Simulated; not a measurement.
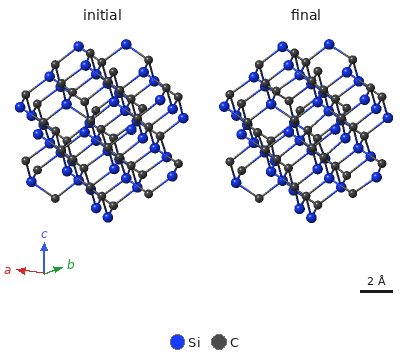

The structure of a defect cell of composition Si₃₁C₃₁ before (left) and after (right) a relaxation, at one scale.

The picture is a ball-and-stick view of the atoms within 5.8 Å of the atom that moves most (axes of the cell of the calculation (origin shifted)), seen from a free direction.

The atoms of the start lie slightly off their symmetric places, so part of the fall in energy undoes that.

All numbers below come from DFT, PBEsol, PAW, plane waves. Settings: plane-wave cutoff 420 eV; k-point mesh 1 × 1 × 1; mesh shifted by (0.25, 0.25, 0.25); no spin polarisation; atoms relaxed in a fixed cell; force threshold 0.03 eV/Å; at most 80 steps.

What changed between the two?

After 5 accepted moves (6 points after the start) the energy has fallen by 2.453 eV per cell of the calculation. Largest force component: 2.5 eV/Å at the start, 0.027 eV/Å at the end. 1 step only repeated the SCF at the same geometry. The atom that moves furthest is a C atom (0.19 Å along [−2 2 −1]). Largest moves by element: C 0.19 Å, Si 0.16 Å. The lattice vectors keep their values. Some distances before and after: C–Si 1.948 → 1.812 Å, C–Si 1.922 → 1.819 Å, C–Si 1.906 → 1.806 Å, C–Si 1.874 → 1.788 Å. Bond angles that change, for instance: Si–C–Si 106.6° → 115.0°, C–Si–C 112.1° → 105.0°, Si–C–Si 111.2° → 104.4°.

Cost: the PBEsol relaxation behind this (62 atoms in its input) took 6.3 s of wall time on one NVIDIA H100 GPU, with 4 threads of AMD EPYC 7R13. Launch command: `dft run in.yaml --threads 4 --pin off --max-ram 42750MiB --runs-dir r --events-out ev --progress --plain --backend cuda --devices 0, --max-vram 37GiB`. The host was shared with other jobs. The program was a development build.
